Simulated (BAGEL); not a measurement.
# HF/3-21G (density fitting with cc-pvqz-jkfit) run of CHBrCl2 (bromodichloromethane)

Aim: the vertical singlet–triplet gap of CHBrCl2 (bromodichloromethane) at HF/3-21G (density fitting with cc-pvqz-jkfit), from 2 runs. 

The results are computed with BAGEL 1.2.2.

1 further run of the same task is left out (set aside as unsound or not needed).

## (1) The system as given

The species is CHBrCl2 (5 atoms), meant as a singlet with charge 0. As SMILES, `ClC(Cl)Br`. The coordinates come from a PBE0-D4/def2-TZVP relaxation.

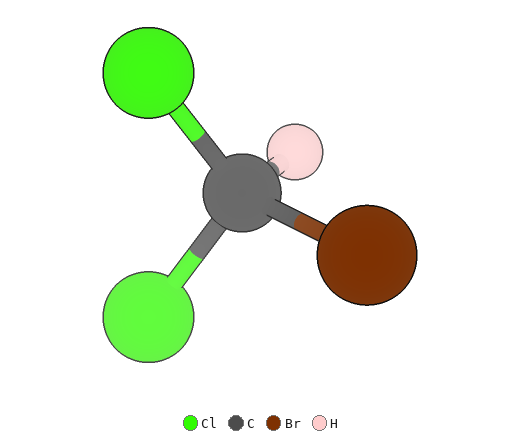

The structure, seen from a chosen angle (chlorine green, carbon dark grey, bromine brown, hydrogen pink).

## (2) The energy at HF/3-21G (density fitting with cc-pvqz-jkfit)

calc.json

```json
{ "bagel": [

{
  "title": "molecule",
  "basis": "3-21g",
  "df_basis": "cc-pvqz-jkfit",
  "angstrom": true,
  "geometry": [
    { "atom": "Cl", "xyz": [   -0.545310,    0.154210,    1.648620 ] },
    { "atom": "C", "xyz": [    0.079970,    0.086060,    0.011540 ] },
    { "atom": "Cl", "xyz": [    1.215390,   -1.235370,   -0.189200 ] },
    { "atom": "Br", "xyz": [   -1.353490,   -0.018800,   -1.282480 ] },
    { "atom": "H", "xyz": [    0.603440,    1.013890,   -0.188490 ] }
  ]
},
{ "title": "hf", "charge": 0 },
{ "title": "print", "file": "orbitals.molden", "orbitals": true }

]}
```

On the command line:

```sh
$ BAGEL_NUM_THREADS=1 BAGEL calc.json > calc.out
```

Output:

```text
* using 1 threads per process

  ===============================================================
  ===============================================================

  *** Geometry ***

  { "atom" : "Cl", "xyz" : [     -1.030487,      0.291415,      3.115440 ] },
  { "atom" : "C", "xyz" : [      0.151121,      0.162630,      0.021807 ] },
  { "atom" : "Cl", "xyz" : [      2.296754,     -2.334511,     -0.357536 ] },
  { "atom" : "Br", "xyz" : [     -2.557725,     -0.035527,     -2.423536 ] },
  { "atom" : "H", "xyz" : [      1.140336,      1.915974,     -0.356194 ] },

  Number of auxiliary basis functions:      671

  Since a DF basis is specified, we compute 2- and 3-index integrals:
    o Being stored without compression. Storage requirement is 0.019 GB

  Number of basis functions:       59
  Number of electrons      :       76

    * METHOD: MOLECULE                             0.44

  *** RHF ***

  === Nuclear Repulsion ===
   396.6840029717

      * DIIS with orbital gradients will be used.

  === RHF iteration (3-21g) ===
      0      -3512.72204751          0.01592839           0.15
      1      -3512.79453239          0.01161723           0.15
      2      -3512.83258175          0.00099739           0.15
      3      -3512.83365450          0.00019188           0.15
      4      -3512.83370872          0.00004431           0.15
      5      -3512.83371155          0.00001283           0.15
      6      -3512.83371181          0.00000422           0.15
      7      -3512.83371184          0.00000152           0.15
      8      -3512.83371184          0.00000037           0.15
      9      -3512.83371184          0.00000014           0.15
     10      -3512.83371184          0.00000004           0.15
     11      -3512.83371184          0.00000002           0.15
     12      -3512.83371184          0.00000000           0.15
    * SCF iteration converged.

    * Permanent dipole moment:
           (   -0.129713,    -0.536695,     0.281526) a.u.

    * METHOD: HF                                   2.19

    * METHOD: PRINT                                0.01

  ===============================================================
```

Wall time 2.8 s (1 thread of Arm Neoverse V2, shared host); peak memory 0.13 GiB.

## (3) The triplet

input.json

```json
{ "bagel": [

{
  "title": "molecule",
  "basis": "3-21g",
  "df_basis": "cc-pvqz-jkfit",
  "angstrom": true,
  "geometry": [
    { "atom": "Cl", "xyz": [   -0.545310,    0.154210,    1.648620 ] },
    { "atom": "C", "xyz": [    0.079970,    0.086060,    0.011540 ] },
    { "atom": "Cl", "xyz": [    1.215390,   -1.235370,   -0.189200 ] },
    { "atom": "Br", "xyz": [   -1.353490,   -0.018800,   -1.282480 ] },
    { "atom": "H", "xyz": [    0.603440,    1.013890,   -0.188490 ] }
  ]
},
{
  "title": "uhf",
  "nopen": 2
},
{
  "title": "print",
  "file": "orbitals.molden",
  "orbitals": true
}

]}
```

On the command line:

```sh
$ BAGEL_NUM_THREADS=1 BAGEL input.json > input.out
```

Output:

```text
* using 1 threads per process

  ===============================================================
  ===============================================================

  *** Geometry ***

  { "atom" : "Cl", "xyz" : [     -1.030487,      0.291415,      3.115440 ] },
  { "atom" : "C", "xyz" : [      0.151121,      0.162630,      0.021807 ] },
  { "atom" : "Cl", "xyz" : [      2.296754,     -2.334511,     -0.357536 ] },
  { "atom" : "Br", "xyz" : [     -2.557725,     -0.035527,     -2.423536 ] },
  { "atom" : "H", "xyz" : [      1.140336,      1.915974,     -0.356194 ] },

  Number of auxiliary basis functions:      671

  Since a DF basis is specified, we compute 2- and 3-index integrals:
    o Being stored without compression. Storage requirement is 0.019 GB

  Number of basis functions:       59
  Number of electrons      :       76

    * METHOD: MOLECULE                             0.44

  *** Open-shell HF ***

  === Nuclear Repulsion ===
   396.6840029717

      * DIIS with orbital gradients will be used.

  === UHF iteration (3-21g) ===
      0      -3512.50416769          0.02299268           0.30
      1      -3512.57695456          0.01517203           0.30
      2      -3512.61015469          0.00836681           0.30
      3      -3512.62682672          0.00306170           0.30
      4      -3512.64665275          0.00154721           0.30
      5      -3512.64779652          0.00133446           0.30
      6      -3512.65062224          0.00073476           0.30
      7      -3512.65186628          0.00032250           0.30
      8      -3512.65206425          0.00009392           0.30
      9      -3512.65207605          0.00004521           0.30
     10      -3512.65207919          0.00003067           0.30
     11      -3512.65208105          0.00001776           0.30
     12      -3512.65208237          0.00000887           0.30
     13      -3512.65208273          0.00000333           0.30
     14      -3512.65208279          0.00000169           0.30
     15      -3512.65208280          0.00000117           0.30
     16      -3512.65208280          0.00000072           0.30
     17      -3512.65208280          0.00000044           0.30
     18      -3512.65208280          0.00000020           0.30
     19      -3512.65208280          0.00000008           0.30
     20      -3512.65208280          0.00000004           0.29
     21      -3512.65208280          0.00000002           0.30
     22      -3512.65208280          0.00000001           0.30
    * SCF iteration converged.

    * S^2 (UHF) is 2.0082

    * Permanent dipole moment:
           (    0.460285,    -0.666765,     0.945110) a.u.

    * METHOD: UHF                                  7.10

    * METHOD: PRINT                                0.01

  ===============================================================
```

Run time: 7.8 s. Hardware: 1 thread of Arm Neoverse V2, shared host; peak memory 0.13 GiB.

## (4) What came out

At HF/3-21G (density fitting with cc-pvqz-jkfit):

| quantity | value |
| --- | --- |
| singlet: total energy | -3512.83371 Eh |
| singlet: dipole moment | 1.58 D |
| singlet: HOMO energy | -11.56 eV |
| singlet: LUMO energy | 2.69 eV |
| singlet: HOMO–LUMO gap | 14.25 eV |
| triplet: total energy | -3512.65208 Eh |
| triplet: dipole moment | 3.16 D |
| triplet: ⟨S²⟩ | 2.008 |
| vertical energy of the triplet above the singlet | 4.942 eV |

In words: At this shape the triplet lies 4.94 eV (477 kJ/mol) above the singlet.
